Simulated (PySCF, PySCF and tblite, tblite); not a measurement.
# C7H9NOS: conformers and averaged spectra, part 3 of 4

PySCF and tblite. Atoms count from 0. The steps go on from the part before.

## 7. Shieldings, conformer 4: CAM-B3LYP/pcSseg-1 in cyclohexane

What the job is given:

```
{"job": {"xc": "CAM-B3LYP", "basis": "pcSseg-1", "solvent": "cyclohexane", "kind": "nmr", "pop": false}, "charge": 0, "multiplicity": 1}
C      2.043056     0.961761    -1.309205
C      2.044727    -0.251763    -0.773968
C      0.907295    -0.948189    -0.177643
C      0.992144    -2.363565    -0.254906
N      1.069765    -3.504956    -0.327383
C     -0.156639    -0.405109     0.442514
C     -1.253141    -1.168824     1.086737
S     -0.261608     1.409442     0.683117
C     -1.530021     1.620967    -0.657121
O     -0.998764     1.586987     1.931109
H      1.163420     1.574000    -1.384131
H      2.946873     1.378749    -1.718908
H      2.956701    -0.836570    -0.785677
H     -0.912501    -2.132331     1.461335
H     -2.060664    -1.351611     0.375069
H     -1.650144    -0.575955     1.911935
H     -1.180820     1.156422    -1.571869
H     -2.457901     1.172710    -0.320970
H     -1.671581     2.687085    -0.803299
```

What it wrote:

```text
coarse grid: 16960 points
cycle   1  E = -799.6540872137  dE =  1.972e+00  |g| = 1.024e+00  |ddm| = 4.307e+00
cycle   2  E = -799.1766588552  dE =  4.774e-01  |g| = 1.879e+00  |ddm| = 3.645e+00
cycle   3  E = -799.8687249064  dE = -6.921e-01  |g| = 1.137e-01  |ddm| = 2.653e+00
cycle   4  E = -799.8711749431  dE = -2.450e-03  |g| = 6.530e-02  |ddm| = 2.078e-01
cycle   5  E = -799.8721342391  dE = -9.593e-04  |g| = 1.704e-02  |ddm| = 7.836e-02
cycle   6  E = -799.8721902256  dE = -5.599e-05  |g| = 8.157e-03  |ddm| = 2.057e-02
cycle   7  E = -799.8722054421  dE = -1.522e-05  |g| = 2.124e-03  |ddm| = 7.652e-03
cycle   8  E = -799.8722065796  dE = -1.137e-06  |g| = 7.856e-04  |ddm| = 3.751e-03
final grid: 160752 points
cycle   9  E = -799.9641611628  dE = -3.438e-05  |g| = 4.482e-03  |ddm| = 2.433e-02
cycle  10  E = -799.9641611621  dE =  7.490e-10  |g| = 4.687e-03  |ddm| = 8.018e-03
cycle  11  E = -799.9641656132  dE = -4.451e-06  |g| = 1.046e-03  |ddm| = 5.177e-03
cycle  12  E = -799.9641658037  dE = -1.905e-07  |g| = 1.771e-04  |ddm| = 1.124e-03
cycle  13  E = -799.9641658108  dE = -7.108e-09  |g| = 9.024e-05  |ddm| = 2.746e-04
cycle  14  E = -799.9641658127  dE = -1.911e-09  |g| = 3.073e-05  |ddm| = 1.210e-04
cycle  15  E = -799.9641658129  dE = -2.515e-10  |g| = 1.040e-05  |ddm| = 3.825e-05
converged SCF energy = -799.9641658129

GIAO shielding tensors (ppm)
atom      isotropic    diamagn.    paramagn.     s11        s22        s33       span
  0 C       48.578     257.057    -208.479    -59.270     43.824    161.180    220.449
  1 C       45.444     251.217    -205.773    -70.194     58.891    147.636    217.831
  2 C       65.222     257.565    -192.343    -36.269     92.243    139.691    175.960
  3 C       60.924     260.947    -200.023    -62.302    -50.319    295.395    357.697
  4 N      -47.207     344.006    -391.212   -195.034   -178.431    231.846    426.880
  5 C       -5.154     266.956    -272.110   -106.969    -28.080    119.588    226.557
  6 C      175.199     246.468     -71.269    154.911    181.585    189.101     34.190
  7 S      187.148    1054.586    -867.438     33.280    135.466    392.698    359.418
  8 C      136.727     254.411    -117.683     95.885    127.998    186.300     90.415
  9 O      280.345     398.152    -117.807    101.612    292.636    446.787    345.176
 10 H       26.861      33.968      -7.107     23.564     25.719     31.299      7.735
 11 H       25.807      27.539      -1.732     24.189     24.894     28.339      4.151
 12 H       25.354      28.192      -2.838     22.582     24.910     28.569      5.987
 13 H       29.439      30.489      -1.050     24.247     28.831     35.238     10.991
 14 H       29.698      30.389      -0.691     25.691     27.245     36.157     10.466
 15 H       28.122      30.538      -2.416     22.073     29.089     33.203     11.130
 16 H       29.891      32.714      -2.823     26.512     28.242     34.920      8.409
 17 H       29.007      31.736      -2.729     25.416     29.254     32.350      6.934
 18 H       28.763      29.353      -0.590     25.494     26.525     34.270      8.776
```

Wall time 58 s (1 thread of Arm Neoverse V1, shared host); peak memory 1.4 GiB.

This run: HOMO -8.52 eV, LUMO -1.05 eV; dipole 4.53 D.

## 8. Boltzmann average: properties at CAM-B3LYP/pcSseg-1 in cyclohexane

What the job is given:

```
{"job": {"study": "conf", "smiles": "C=C/C(C#N)=C(/C)[S@@](C)=O", "search": {"seed": 8277, "n_embed": 90, "ff_keep": 18, "window": 3.0, "nmax": 4, "temps": [150, 200, 250, 298.15, 400], "t_ref": 298.15, "order": 0.0005}, "level": {"nmr": {"xc": "CAM-B3LYP", "basis": "pcSseg-1", "solvent": "cyclohexane"}}, "kind": "conf"}, "charge": 0, "multiplicity": 1}
C      2.771667    -1.223845    -0.399051
C      1.607382    -0.639790    -0.660695
C      0.924099     0.252909     0.264618
C      1.603189     0.606627     1.458943
N      2.135181     0.897222     2.431908
C     -0.311639     0.749517     0.060766
C     -1.037909     1.682788     0.952206
S     -1.212674     0.284896    -1.471594
C     -1.923733    -1.245885    -0.705198
O     -2.322222     1.227994    -1.572264
H      3.283270    -1.075497     0.537886
H      3.249175    -1.871238    -1.113538
H      1.106845    -0.799751    -1.605555
H     -1.426033     1.159318     1.827944
H     -1.877398     2.108934     0.400474
H     -0.391651     2.484649     1.306270
H     -2.573931    -1.701589    -1.444962
H     -1.113520    -1.917488    -0.446457
H     -2.499901    -0.970522     0.170839
```

What it wrote:

```text
conformer  sym    E(xTB)   E(DFT)   G(298.15 K)  weight  dipole/D
    1     C1      0.000    0.000    0.000   0.9389    4.012
    2     C1      2.395    4.707    4.568   0.0004    4.109
    3     C1      2.197    1.556    1.628   0.0602    4.310
    4     C1      2.437    4.135    4.432   0.0005    4.530

mean shielding (ppm) by class
class atoms           150 K      200 K      250 K   298.15 K      400 K
  0 C  0             53.976     53.961     53.935     53.901     53.806
  1 C  1              48.94     48.949     48.965     48.981     49.003
  2 C  2             63.497     63.439     63.341     63.225     62.971
  3 C  3             64.049     64.048     64.047     64.043     64.025
  4 N  4            -54.569    -54.558    -54.538    -54.511    -54.422
  5 C  5             -2.571     -2.468     -2.297     -2.093     -1.645
  6 C  6            176.763    176.603    176.335    176.012    175.279
  7 S  7            187.843    187.265    186.298    185.136    182.497
  8 C  8            137.046    137.052    137.062    137.073    137.102
  9 O  9             301.58    301.325    300.896    300.377    299.175
 10 H  10            25.574     25.574     25.574     25.574     25.578
 11 H  11            25.932      25.93     25.928     25.925     25.917
 12 H  12            25.131     25.106     25.064     25.014     24.903
 13 H  13,14,15      29.267     29.272     29.278     29.287     29.305
 14 H  16,17,18      29.448     29.445      29.44     29.434     29.418
```

The search (ETKDG and KDG, MMFF94s, GFN2-xTB) embedded 90 structures, kept 5 distinct ones after the force field and 4 after xTB; 4 were carried on (window 3.0 kcal/mol at the search's own energies). Energies: CAM-B3LYP/pcSseg-1 in cyclohexane with D3(BJ).

Conformer by conformer (298 K):

| no. | group | mirror pair | ΔE xTB | ΔE DFT | ΔG | weight (%) | μ (D) | C0–C1–C2–C5 (°) | C6–C5–S7–O9 (°) | A, B, C (GHz) |
| --- | --- | --- | --- | --- | --- | --- | --- | --- | --- | --- |
| 1 | C1 | no | 0.00 | 0.00 | 0.00 | 93.9 | 4.01 | -174 | 13 | 1.85, 0.80, 0.63 |
| 2 | C1 | no | 2.40 | 4.71 | 4.57 | 0.0 | 4.11 | 33 | 4 | 1.70, 0.90, 0.68 |
| 3 | C1 | no | 2.20 | 1.56 | 1.63 | 6.0 | 4.31 | 170 | -154 | 1.71, 0.87, 0.66 |
| 4 | C1 | no | 2.44 | 4.13 | 4.43 | 0.1 | 4.53 | -30 | 26 | 1.73, 0.88, 0.67 |

Energies in kcal/mol. ΔG holds xTB vibrations and rotation, symmetry numbers and mirror pairs.

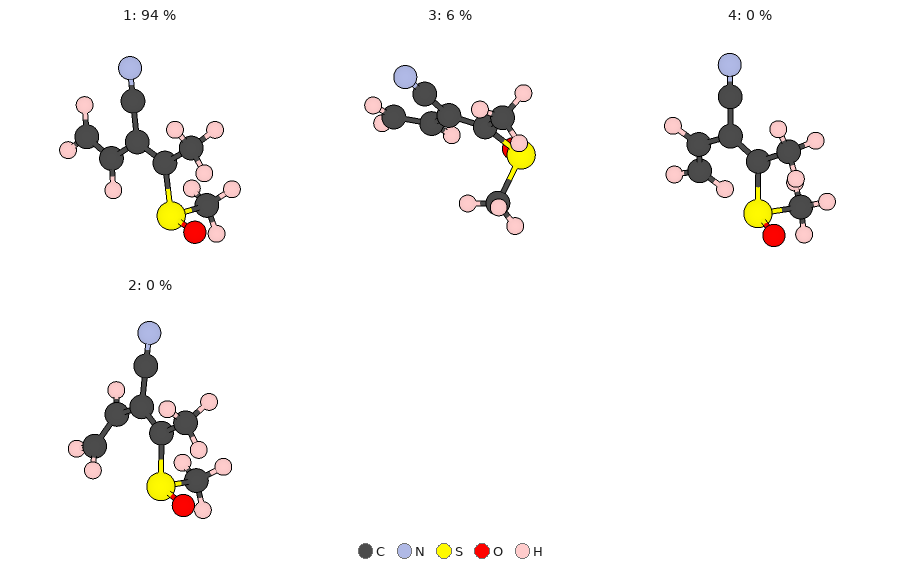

Conformers, most populated first.

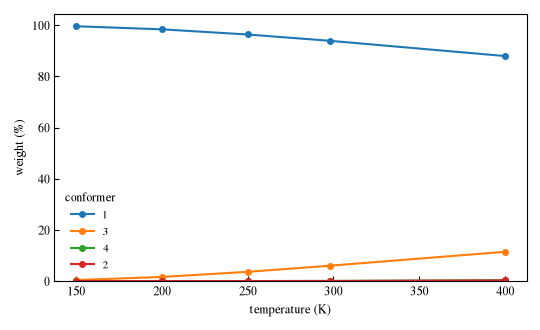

Weights against temperature.

How the weights hang on the way they are made:

| scheme | 1 | 3 | 4 | 2 | mean μ (D) |
| --- | --- | --- | --- | --- | --- |
| DFT free energy | 94 | 6 | 0 | 0 | 4.03 |
| DFT energy, symmetry counted | 93 | 7 | 0 | 0 | 4.03 |
| DFT energy alone | 93 | 7 | 0 | 0 | 4.03 |
| xTB energy, symmetry counted | 94 | 2 | 2 | 2 | 4.03 |
| xTB free energy | 95 | 2 | 1 | 2 | 4.03 |
| lowest conformer only | 100 | 0 | 0 | 0 | 4.01 |
| equal weights | 25 | 25 | 25 | 25 | 4.24 |
| conformers found from three starts alone | 100 | 0 | 0 | 0 | 4.01 |

Shifts against references run at the same level (¹³C TMS 185.4, ¹H TMS 31.77 ppm of shielding), by class of atoms, at 298 K:

| atoms | environment | no. 1 | no. 3 | no. 4 | average |
| --- | --- | --- | --- | --- | --- |
| C5 | fully substituted alkene carbon | 188.0 | 179.5 | 190.6 | 187.5 |
| C1 | alkene CH | 136.5 | 135.7 | 140.0 | 136.5 |
| C0 | terminal =CH2 carbon | 131.5 | 132.7 | 136.9 | 131.5 |
| C2 | fully substituted alkene carbon | 121.9 | 126.8 | 120.2 | 122.2 |
| C3 | nitrile carbon | 121.4 | 121.4 | 124.5 | 121.4 |
| C8 | methyl carbon bonded to S | 48.4 | 47.9 | 48.7 | 48.4 |
| C6 | allylic methyl carbon | 8.6 | 22.0 | 10.2 | 9.4 |
| H12 | hydrogen on an alkene CH | 6.63 | 8.71 | 6.41 | 6.75 |
| H10 | hydrogen on a terminal =CH2 carbon | 6.19 | 6.20 | 4.91 | 6.19 |
| H11 | hydrogen on a terminal =CH2 carbon | 5.84 | 5.96 | 5.96 | 5.84 |
| H13, H14, H15 | hydrogen on an allylic methyl carbon | 2.50 | 2.16 | 2.68 | 2.48 |
| H16, H17, H18 | hydrogen on a methyl carbon bonded to S | 2.32 | 2.58 | 2.55 | 2.33 |
| N4 | nitrile nitrogen | -54.6 (σ) | -53.7 (σ) | -47.2 (σ) | -54.5 (σ) |
| S7 | sulfoxide sulfur | 188 (σ) | 140 (σ) | 187 (σ) | 185 (σ) |
| O9 | S=O oxygen | 301.7 (σ) | 280.4 (σ) | 280.3 (σ) | 300.4 (σ) |

Effective distances for nuclear Overhauser effects, ⟨r⁻⁶⟩^(−1/6) over all pairs of two classes (Å): H10···H11 1.83; H11···H12 2.44; H10···H12 3.07; H12···H16 3.18; H13···H16 3.64; H10···H16 5.18.

## 9. Shieldings, conformer 1: CAM-B3LYP/pcSseg-1 in cyclohexane

What the job is given:

```
{"job": {"xc": "CAM-B3LYP", "basis": "pcSseg-1", "solvent": "cyclohexane", "scf": {"max_cycle": 55}, "kind": "nmr", "pop": false}, "charge": 2, "multiplicity": 1}
C      2.771667    -1.223845    -0.399051
C      1.607382    -0.639790    -0.660695
C      0.924099     0.252909     0.264618
C      1.603189     0.606627     1.458943
N      2.135181     0.897222     2.431908
C     -0.311639     0.749517     0.060766
C     -1.037909     1.682788     0.952206
S     -1.212674     0.284896    -1.471594
C     -1.923733    -1.245885    -0.705198
O     -2.322222     1.227994    -1.572264
H      3.283270    -1.075497     0.537886
H      3.249175    -1.871238    -1.113538
H      1.106845    -0.799751    -1.605555
H     -1.426033     1.159318     1.827944
H     -1.877398     2.108934     0.400474
H     -0.391651     2.484649     1.306270
H     -2.573931    -1.701589    -1.444962
H     -1.113520    -1.917488    -0.446457
H     -2.499901    -0.970522     0.170839
```

What it wrote:

```text
final grid: 160752 points
cycle   1  E = -798.8627454036  dE =  2.855e+00  |g| = 1.236e+00  |ddm| = 4.302e+00
cycle   2  E = -796.1992479961  dE =  2.663e+00  |g| = 3.400e+00  |ddm| = 4.978e+00
cycle   3  E = -799.1959288531  dE = -2.997e+00  |g| = 4.677e-01  |ddm| = 3.953e+00
cycle   4  E = -799.2104899301  dE = -1.456e-02  |g| = 4.592e-01  |ddm| = 9.288e-01
cycle   5  E = -799.2533416590  dE = -4.285e-02  |g| = 9.674e-02  |ddm| = 3.437e-01
cycle   6  E = -799.2549595355  dE = -1.618e-03  |g| = 5.313e-02  |ddm| = 8.967e-02
cycle   7  E = -799.2554810520  dE = -5.215e-04  |g| = 3.031e-02  |ddm| = 5.885e-02
cycle   8  E = -799.2557386824  dE = -2.576e-04  |g| = 1.174e-02  |ddm| = 3.681e-02
cycle   9  E = -799.2558065821  dE = -6.790e-05  |g| = 5.109e-03  |ddm| = 2.975e-02
cycle  10  E = -799.2558276959  dE = -2.111e-05  |g| = 2.359e-03  |ddm| = 1.783e-02
cycle  11  E = -799.2558337985  dE = -6.103e-06  |g| = 1.327e-03  |ddm| = 1.066e-02
cycle  12  E = -799.2558354199  dE = -1.621e-06  |g| = 3.266e-04  |ddm| = 6.393e-03
cycle  13  E = -799.2558356352  dE = -2.153e-07  |g| = 2.962e-04  |ddm| = 1.879e-03
cycle  14  E = -799.2558357077  dE = -7.255e-08  |g| = 1.547e-04  |ddm| = 8.550e-04
cycle  15  E = -799.2558357250  dE = -1.727e-08  |g| = 9.884e-05  |ddm| = 4.296e-04
cycle  16  E = -799.2558357319  dE = -6.851e-09  |g| = 4.313e-05  |ddm| = 3.325e-04
cycle  17  E = -799.2558357340  dE = -2.088e-09  |g| = 1.260e-05  |ddm| = 2.235e-04
cycle  18  E = -799.2558357342  dE = -2.351e-10  |g| = 7.879e-06  |ddm| = 5.703e-05
converged SCF energy = -799.2558357342

GIAO shielding tensors (ppm)
atom      isotropic    diamagn.    paramagn.     s11        s22        s33       span
  0 C      -65.913     250.369    -316.282   -208.079   -162.070    172.411    380.490
  1 C       62.917     254.120    -191.203    -63.193     79.051    172.894    236.086
  2 C       37.511     261.775    -224.264   -113.916     84.980    141.470    255.386
  3 C       75.274     262.009    -186.735    -41.076     -9.089    275.985    317.061
  4 N     -247.053     338.413    -585.466   -487.320   -265.952     12.113    499.433
  5 C     -333.151     271.931    -605.082   -971.645   -134.562    106.755   1078.399
  6 C      109.734     247.494    -137.760     21.923    109.087    198.194    176.271
  7 S     -280.275    1056.141   -1336.416   -658.345   -302.497    120.019    778.364
  8 C       73.154     253.102    -179.947      5.154     32.633    181.677    176.523
  9 O     -710.690     394.248   -1104.939  -2133.188   -311.573    312.690   2445.877
 10 H       21.160      27.088      -5.928     14.043     21.980     27.457     13.414
 11 H       21.147      24.425      -3.278     15.619     22.353     25.469      9.850
 12 H       21.959      31.285      -9.326     19.468     21.975     24.434      4.966
 13 H       28.166      28.081       0.085     23.672     26.321     34.505     10.833
 14 H       23.398      29.116      -5.718     18.071     23.470     28.653     10.581
 15 H       26.739      27.569      -0.830     22.699     26.757     30.761      8.063
 16 H       25.997      25.755       0.242     22.188     25.201     30.601      8.413
 17 H       26.403      31.317      -4.914     24.194     26.066     28.949      4.755
 18 H       26.571      30.092      -3.521     24.626     25.190     29.897      5.271
```

Run time: 68 s. Hardware: 1 thread of Arm Neoverse V1, shared host; peak memory 1.4 GiB.

Key values: HOMO -14.74 eV, LUMO -11.18 eV.

The input is unsound on purpose (wrong charge), so these values are not to be used.

## 10. Shieldings, conformer 2: CAM-B3LYP/pcSseg-1 in cyclohexane

What the job is given:

```
{"job": {"xc": "CAM-B3LYP", "basis": "pcSseg-1", "solvent": "cyclohexane", "scf": {"max_cycle": 55}, "kind": "nmr", "pop": false}, "charge": 2, "multiplicity": 1}
C     -1.680283    -1.934778     0.054461
C     -1.494336    -0.972639    -0.839114
C     -0.944779     0.357512    -0.573888
C     -1.448040     1.369056    -1.433125
N     -1.847530     2.176808    -2.141807
C     -0.016601     0.713373     0.332793
C      0.466149     2.099454     0.546494
S      0.782900    -0.540902     1.417930
C      1.872729    -1.164642     0.057575
O      1.657998     0.221546     2.304741
H     -1.430812    -1.818606     1.094457
H     -2.119140    -2.874667    -0.233272
H     -1.816145    -1.120406    -1.863507
H     -0.346906     2.751953     0.864817
H      0.886156     2.518166    -0.368388
H      1.230558     2.089332     1.324571
H      1.250136    -1.613646    -0.706923
H      2.455181    -0.340905    -0.339624
H      2.532963    -1.906758     0.494345
```

What it wrote:

```text
final grid: 160752 points
cycle   1  E = -798.8706023136  dE =  2.841e+00  |g| = 1.220e+00  |ddm| = 4.246e+00
cycle   2  E = -796.4915040945  dE =  2.379e+00  |g| = 3.296e+00  |ddm| = 4.867e+00
cycle   3  E = -799.1943504498  dE = -2.703e+00  |g| = 4.617e-01  |ddm| = 3.797e+00
cycle   4  E = -799.2173395039  dE = -2.299e-02  |g| = 3.947e-01  |ddm| = 8.180e-01
cycle   5  E = -799.2482887496  dE = -3.095e-02  |g| = 9.365e-02  |ddm| = 2.882e-01
cycle   6  E = -799.2498888489  dE = -1.600e-03  |g| = 4.246e-02  |ddm| = 8.504e-02
cycle   7  E = -799.2502030722  dE = -3.142e-04  |g| = 2.340e-02  |ddm| = 4.362e-02
cycle   8  E = -799.2503562241  dE = -1.532e-04  |g| = 7.947e-03  |ddm| = 2.852e-02
cycle   9  E = -799.2503840700  dE = -2.785e-05  |g| = 3.401e-03  |ddm| = 1.758e-02
cycle  10  E = -799.2503932366  dE = -9.167e-06  |g| = 1.451e-03  |ddm| = 1.127e-02
cycle  11  E = -799.2503957133  dE = -2.477e-06  |g| = 7.448e-04  |ddm| = 6.957e-03
cycle  12  E = -799.2503962413  dE = -5.280e-07  |g| = 2.458e-04  |ddm| = 3.578e-03
cycle  13  E = -799.2503962987  dE = -5.738e-08  |g| = 1.647e-04  |ddm| = 7.884e-04
cycle  14  E = -799.2503963212  dE = -2.254e-08  |g| = 8.908e-05  |ddm| = 4.431e-04
cycle  15  E = -799.2503963271  dE = -5.837e-09  |g| = 5.598e-05  |ddm| = 2.393e-04
cycle  16  E = -799.2503963296  dE = -2.518e-09  |g| = 2.612e-05  |ddm| = 1.940e-04
cycle  17  E = -799.2503963302  dE = -6.564e-10  |g| = 7.380e-06  |ddm| = 1.191e-04
converged SCF energy = -799.2503963302

GIAO shielding tensors (ppm)
atom      isotropic    diamagn.    paramagn.     s11        s22        s33       span
  0 C      -25.258     256.792    -282.049   -169.630    -76.344    170.201    339.831
  1 C       24.513     254.308    -229.795    -56.155    -21.946    151.639    207.793
  2 C       33.033     259.778    -226.745   -136.400     91.344    144.155    280.555
  3 C       71.900     261.195    -189.295    -45.326    -11.058    272.085    317.410
  4 N     -258.799     336.706    -595.505   -497.181   -252.382    -26.833    470.348
  5 C     -258.747     272.082    -530.829   -759.586   -115.566     98.910    858.496
  6 C      114.746     247.119    -132.373     43.021    100.289    200.930    157.909
  7 S     -256.017    1056.837   -1312.854   -585.847   -306.218    124.014    709.860
  8 C       78.098     253.757    -175.659      7.695     38.897    187.702    180.007
  9 O     -697.014     394.427   -1091.442  -1962.053   -449.404    320.414   2282.467
 10 H       22.268      30.304      -8.036     15.310     22.899     28.593     13.283
 11 H       22.675      25.525      -2.850     19.970     22.669     25.387      5.417
 12 H       22.563      27.489      -4.926     18.973     21.701     27.015      8.042
 13 H       26.867      26.356       0.511     22.525     26.428     31.647      9.121
 14 H       28.038      27.996       0.043     23.425     25.894     34.796     11.371
 15 H       24.689      29.710      -5.021     20.618     24.500     28.950      8.332
 16 H       27.796      31.503      -3.707     25.345     27.137     30.905      5.560
 17 H       26.130      30.280      -4.150     23.393     24.774     30.221      6.828
 18 H       25.881      26.194      -0.313     21.817     24.580     31.246      9.429
```

Wall time 72 s (1 thread of Arm Neoverse V1, shared host); peak memory 1.3 GiB.

Key values: HOMO -15.15 eV, LUMO -11.20 eV.

The input is unsound on purpose (wrong charge), so these values are not to be used.

[end of part 3 of 4]
